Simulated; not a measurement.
**Single-point calculation of SrO**

System: SrO (Fm-3m, 2 atoms in the cell).
Method: DFT PBE, scalar-relativistic, plane waves, PAW, no spin polarisation.

It belongs to a series of runs on one base structure; here: volume 17.366 Å³/atom. Figures and captions count atoms from 1; the log counts them from 0 in places.

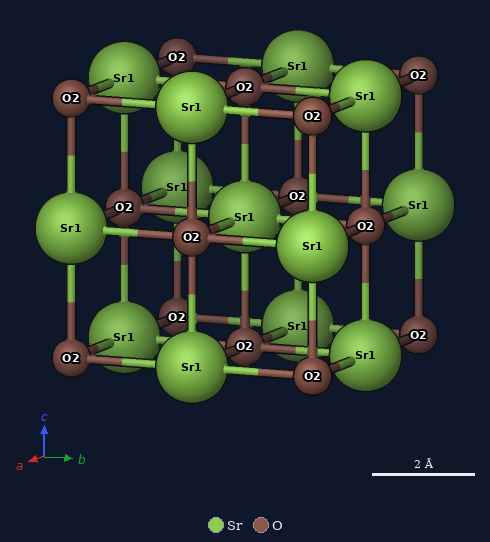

**Figure 1.** The structure as given in the input (ball-and-stick view of the cell 4 times as large as that of the calculation, set on its symmetry axes, seen slightly off an axis; atoms are numbered from 1 in the order of the input).

Input
```yaml
crystal:
  lattice:
    - [0.0, 2.5895992323, 2.5895992323]
    - [2.5895992323, 0.0, 2.5895992323]
    - [2.5895992323, 2.5895992323, 0.0]
  atoms:
    - { symbol: Sr, position: [0.5, 0.5, 0.5] }
    - { symbol: O, position: [0.0, 0.0, 0.0] }
basis:
  ecutwfc: 420
  ecutrho_ratio: 4
kpoints:
  mp_grid: { grid: [12, 12, 12] }
hamiltonian:
  xc: pbe
scf:
  occupations: { method: gaussian, width: 0.05 }
output:
  forces: true
  stress: true
  eigenvalues: true
```

Run on 8 threads of AMD EPYC 7571, 32 GiB of memory available, shared host.

Launched with:
```bash
dft run input.yaml --threads 8 --pin off --max-ram 15360MiB --backend cpu --events-out ev --progress --plain --runs-dir out
```

What the program printed
```
Engine: dft, x86_64-unknown-linux-gnu
Pseudopotentials: kind: paw
Pseudopotential: Sr, paw, valence charge 10, recommended cutoff 420 eV (normal), Sr.paw
Pseudopotential: O, paw, valence charge 6, recommended cutoff 420 eV (normal), O.paw
Functional definition: PBE
  parameter kappa = 0.804
  parameter beta = 0.06672455060314922
  exchange = pbe_x(kappa = kappa, mu = beta*pi^2/3)
  correlation = pbe_c(beta = beta)
Crystal: 2 atoms, lattice volume = 34.732 Å³
Basis set: ecut = 420 eV, 645 PW (Γ), exchange–correlation on 50×50×50 points (8 copies of the dense FFT grid, shifted against one another)
Bands: 12, of which v1, the nominal top of the filled ones, is band 8 counted from 1 (7 counted from 0)
Symmetry: 48 space group operations
Space group: Fm-3m (ITA 225), of the structure as read, at distance tolerance 3.3e-5 Å
k-points: 72 of 1728
Non-local potential: Sr, projectors of the file, l = 0: 3, l = 1: 2, l = 2: 2
Non-local potential: O, projectors of the file, l = 0: 2, l = 1: 2, l = 2: 1
PAW form: soft (Blöchl's): semilocal exchange-correlation on the pseudo side does not see the compensation charge
PAW one-centre angular grid: Sr, 110 points (default); XC on 64 Gauss nodes
PAW one-centre angular grid: O, 110 points (default); XC on 64 Gauss nodes
Initial density: superposition of atomic densities (neutral atoms: chi_scale 0, normalization atom), corrected by the library's trained network
Initial wavefunctions: pseudopotential atomic-orbital guess
Functional: x = pbe(κ = 0.804, μ = 0.2195149727645171), c = pbe(β = 0.06672455060314922)
SCF iter   1: F=—  HF=-4114.626985 eV  |F-HF|=—  |Δ(HF+E_count)|=         —  Δρ=3.71e-4  dr2=6.58e-6  ethr=1.77e-3  ⟨swp⟩=8.2  Hψ=6807  notcnv=0
preconditioner: auto → none  [insulator: Δε(μ)=3.312 eV  Ē_g=16.105 eV  σ=0.050 eV  W_gap=1.00  n_scr=8 (ndim 8)  ℏωp=23.6 eV  f_vac=0.000  D(μ)=0.00/eV (n_scr^D=0)  ε∞_Penn≈3.1]
SCF iter   2: F=—  HF=-4114.627926 eV  |F-HF|=—  |Δ(HF+E_count)|=   9.42e-4  Δρ=5.17e-4  dr2=9.72e-5  ethr=4.11e-8  ⟨swp⟩=4.5  Hψ=3060  notcnv=0
SCF iter   3: F=—  HF=-4114.627941 eV  |F-HF|=—  |Δ(HF+E_count)|=   1.49e-5  Δρ=2.73e-4  dr2=2.61e-5  ethr=4.11e-8  ⟨swp⟩=2.8  Hψ=1509  notcnv=0
SCF iter   4: F=—  HF=-4114.627972 eV  |F-HF|=—  |Δ(HF+E_count)|=   3.04e-5  Δρ=9.51e-5  dr2=3.32e-6  ethr=4.11e-8  ⟨swp⟩=2.3  Hψ=1397  notcnv=0
SCF iter   5: F=—  HF=-4114.627971 eV  |F-HF|=—  |Δ(HF+E_count)|=   4.95e-7  Δρ=4.70e-5  dr2=8.34e-7  ethr=2.08e-8  ⟨swp⟩=1.0  Hψ=864  notcnv=0
SCF iter   6: F=—  HF=-4114.627971 eV  |F-HF|=—  |Δ(HF+E_count)|=   1.50e-7  Δρ=2.22e-5  dr2=1.88e-7  ethr=5.21e-9  ⟨swp⟩=1.2  Hψ=879  notcnv=0
SCF iter   7: F=-4114.627971 eV  HF=-4114.627971 eV  |F-HF|=1.10e-8  |Δ(HF+E_count)|=   3.62e-8  Δρ=5.88e-6  dr2=1.27e-8  ethr=6.25e-10  ⟨swp⟩=5.4  Hψ=3298  notcnv=0
SCF 1 converged in 7 iterations: F = -4114.627971 eV  dr2 = 1.27e-8
  greatest PAW one-centre occupation: 0.987 electrons in one spin orbital (limit 2), on the Sr atom at site 0 (counted from 0), in its partial waves of l = 0
```

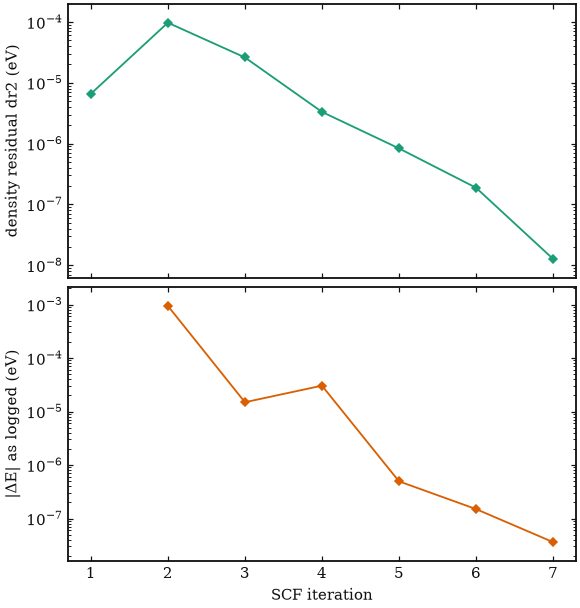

**Figure 2.** Convergence of the self-consistent field: density residual dr2 and size of the energy change against the SCF iteration. The residual comes down, with one marked jump up, by a factor of about 15, at step 2.

```
SCF converged after 7 iterations
Free energy (F): -4114.627971 eV
Harris-Foulkes:  -4114.627971 eV  (|F-HF|=1.10e-8)
Internal energy: -4114.627971 eV  (E = F + TS)
E sigma→0 (E₀):  -4114.627971 eV
Fermi energy:    9.364311 eV
--- Per-component energies (eV) ---
  E_band       = -62.149851
  E_kinetic    = 422.468705
  E_local      = -874.241308  (includes V_loc(G=0)·N_el)
  E_nonlocal   = 250.094453
  E_hartree    = 237.168798
  E_xc         = -249.226156
  E_vxc        = -258.964434  (∫ρ·V_xc dr)
  E_paw        = -2852.297729  (= ΣΔE_a)
  E_vpaw       = -75.845507  (= ΣTr[D̂ρ^β])
  E_aug_tail   = 0.002357  (compensation charges beyond the density's cutoff)
  E_ewald      = -1048.597091
  E_smearing   = -0.000000  (= −TS)
  E_closure    = 0.000000  (closes the sum)
  Σ components = -4114.627971   (vs F -4114.627971, Δ=0.00e0)
--- Forces (eV/Å), atoms counted from 1 ---
  atom   1  Sr    -0.00000000     0.00000000    -0.00000000
  atom   2  O     -0.00000000    -0.00000000    -0.00000000
  max |Σ_I F_I| component: 4.21e-30 eV/Å
--- Stress (GPa, compression-positive) ---
        0.789126       0.000000       0.000000
       -0.000000       0.789126      -0.000000
       -0.000000       0.000000       0.789126
  P = ⅓ Tr σ = 0.7891 GPa (7.891 kbar)
--- Band table (eV; the first three rows and the last of 72) ---
  k-point 0: bands = ["-24.6818", "-7.3336", "-6.3425", "-6.3425", "-6.3425", "7.7034", "7.7034", "7.7034", "11.5563", "13.9133", "13.9133", "13.9133"]
  k-point 1: bands = ["-24.6735", "-7.5192", "-6.3479", "-6.3479", "-6.1780", "7.4872", "7.6167", "7.6167", "11.8825", "13.8272", "14.0459", "14.0459"]
  k-point 2: bands = ["-24.6508", "-7.8803", "-6.3623", "-6.3623", "-5.8744", "6.9992", "7.3953", "7.3953", "12.6925", "13.6977", "14.4285", "14.4285"]
  k-point 71: bands = ["-24.5178", "-7.9849", "-6.9715", "-6.9715", "-5.7738", "6.6260", "7.2673", "7.2673", "13.6873", "13.6873", "16.2065", "18.6920"]
```

Results in brief

```json
{"quantity": "outcome", "value": "converged"}
{"quantity": "space group (tolerance 0.01 Å)", "value": "Fm-3m (225)"}
{"quantity": "electrons treated", "value": "16"}
{"quantity": "free energy", "value": "−4114.6280 eV"}
{"quantity": "Fermi energy", "value": "9.364 eV"}
{"quantity": "gap on the k-point mesh", "value": "3.32 eV"}
{"quantity": "pressure", "value": "0.79 GPa"}
{"quantity": "largest force (length of the vector)", "value": "under 0.001 eV/Å"}
{"quantity": "wall time", "value": "0.87 s (CPU time 4.1 s)"}
{"quantity": "peak memory", "value": "0.37 GiB"}
```
